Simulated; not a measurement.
## Run report: C2H6In, frequency calculation

The run: frequency calculation of C2H6In, multiplicity 2, SMILES C[In]C. Method and program: HF/STO-3G, UHF.

The geometry was optimised with HF/STO-3G. Figures and captions count atoms from 1; the log counts them from 0 in places.

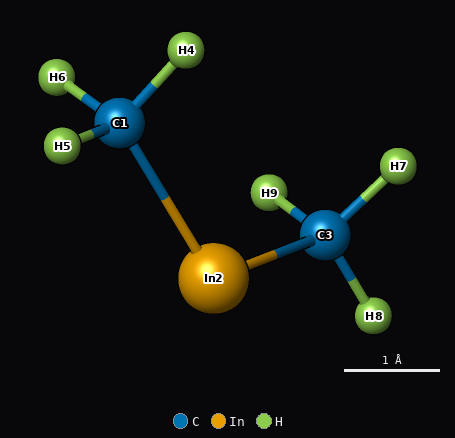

**Figure 1.** The input geometry (ball-and-stick view, seen at a tilt; atoms are numbered from 1 in the order of the input). Sticks mark near contacts.

**Input file**
```yaml
crystal:
  periodic: [false, false, false]
  atoms:
    - {symbol: C, position_ang: [0.433199, 1.703687, 0.150369]}
    - {symbol: In, position_ang: [0.280417, 0.050819, -1.124974]}
    - {symbol: C, position_ang: [-0.416999, -1.700755, -0.215352]}
    - {symbol: H, position_ang: [-0.523130, 1.952220, 0.596407]}
    - {symbol: H, position_ang: [0.792270, 2.606640, -0.325567]}
    - {symbol: H, position_ang: [1.104291, 1.506609, 0.978676]}
    - {symbol: H, position_ang: [-1.402034, -1.560616, 0.215188]}
    - {symbol: H, position_ang: [-0.491856, -2.552297, -0.878711]}
    - {symbol: H, position_ang: [0.223823, -2.006317, 0.603954]}
basis:
  gaussian: {orbitals: STO-3G}
magnetization: {spin_polarized: true, initial_magnetization: 1}
hamiltonian: {xc: hf}
phonons: {temperatures: {t_min: 298.15, t_max: 298.15, t_step: 1}}
```

Launched with:
```bash
dft run in.yaml --threads 1 --pin off --max-ram 3480MiB --events-out events.jsonl --progress --plain --runs-dir runs
```

**What the program printed**
```
Functional definition: HF
  name "HF"
  exchange = exact_x
  correlation = 0
608 factors; integrals over basis functions are off by at most 1.9e-5 eV
mean field evaluation 1: about -156767.8956 eV, gradient 8.5e0 eV
mean field evaluation 2: about -156767.9715 eV, gradient 8.4e0 eV
mean field evaluation 4: about -156768.9913 eV, gradient 8.6e-1 eV
mean field evaluation 8: about -156769.0112 eV, gradient 1.4e-2 eV
mean field -156769.01124523 eV, -5761.1549014100 hartree, gradient 4.3e-5 eV, S^2 0.751466; 0 other end points of the search recorded, 0 dependent functions left out
the calculation of the forces begins
reference -156769.01124523 eV, -5761.1549014100 hartree; 34, 33 occupied and 9, 10 virtual orbitals, 608 factors
these checks for a lower state are left out or cut short: stability, starts, cluster_reference, orbital_swaps, neighbouring_geometries, increment
608 factors; integrals over basis functions are off by at most 1.9e-5 eV
mean field evaluation 16: about -156769.0110 eV, gradient 1.5e-6 eV
mean field -156769.01103407 eV, -5761.1548936499 hartree, gradient 1.4e-6 eV, S^2 0.751467; 0 other end points of the search recorded, 0 dependent functions left out
[... from here on the field's lines of each further geometry are left out, up to the last ...]
the calculation of the forces begins
reference -156769.01115708 eV, -5761.1548981702 hartree; 34, 33 occupied and 9, 10 virtual orbitals, 608 factors
these checks for a lower state are left out or cut short: stability, starts, cluster_reference, orbital_swaps, neighbouring_geometries, increment
608 factors; integrals over basis functions are off by at most 1.9e-5 eV
mean field evaluation 384: about -156769.0110 eV, gradient 1.2e-1 eV
mean field -156769.01115376 eV, -5761.1548980483 hartree, gradient 1.4e-6 eV, S^2 0.751466; 0 other end points of the search recorded, 0 dependent functions left out
the calculation of the forces begins
reference -156769.01115376 eV, -5761.1548980483 hartree; 34, 33 occupied and 9, 10 virtual orbitals, 608 factors
Total energy: -156769.01124523 eV, -5761.1549014100 hartree
Atom 0 at     0.433199     1.703687     0.150369 Å, force     0.000224    -0.000415    -0.001233 eV/Å
Atom 1 at     0.280417     0.050819    -1.124974 Å, force    -0.000170    -0.000025     0.000686 eV/Å
Atom 2 at    -0.416999    -1.700755    -0.215352 Å, force     0.000369     0.000492    -0.001168 eV/Å
Atom 3 at    -0.523130     1.952220     0.596407 Å, force    -0.000607     0.000245     0.000376 eV/Å
Atom 4 at     0.792270     2.606640    -0.325567 Å, force     0.000059     0.000156    -0.000091 eV/Å
Atom 5 at     1.104291     1.506609     0.978676 Å, force     0.000393    -0.000033     0.000597 eV/Å
Atom 6 at    -1.402034    -1.560616     0.215188 Å, force    -0.000622    -0.000007     0.000344 eV/Å
Atom 7 at    -0.491856    -2.552297    -0.878711 Å, force    -0.000006    -0.000125    -0.000104 eV/Å
Atom 8 at     0.223823    -2.006317     0.603954 Å, force     0.000359    -0.000288     0.000592 eV/Å
Dipole moment:     0.080575     0.014604    -0.323264 e Å
Vibrations: 16.62 27.18 160.64 499.43 521.12 741.21 771.03 825.13 913.10 1611.75 1619.19 1880.66 1882.27 1887.66 1890.34 3528.65 3529.00 3698.57 3698.72 3718.33 3718.89 cm⁻¹, zero-point energy 2.302355 eV
```

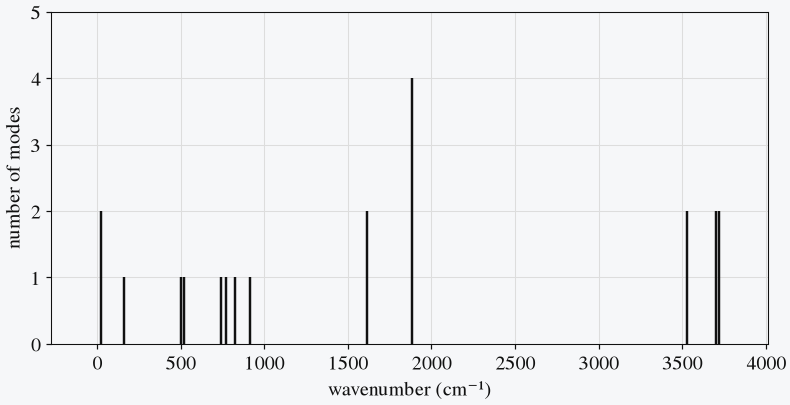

**Figure 2.** Harmonic vibrational wavenumbers from the force constants; neighbouring modes closer than 17 cm⁻¹ are counted in one stick. 21 modes from 17 to 3719 cm⁻¹, none imaginary.

**Summary**

- outcome: converged
- total energy: −5761.154901 hartree
- basis functions: 43
- largest force: 0.001 eV/Å
- ⟨S²⟩: 0.751
- zero-point energy: 0.084610 hartree
- dipole moment: 1.60 D
- wavenumbers, lowest and highest: 17 and 3719 cm⁻¹
- hardware: 1 thread of Arm Neoverse V1, 24 GiB of memory available, shared host
- wall time: 66 s
- peak memory: 0.13 GiB
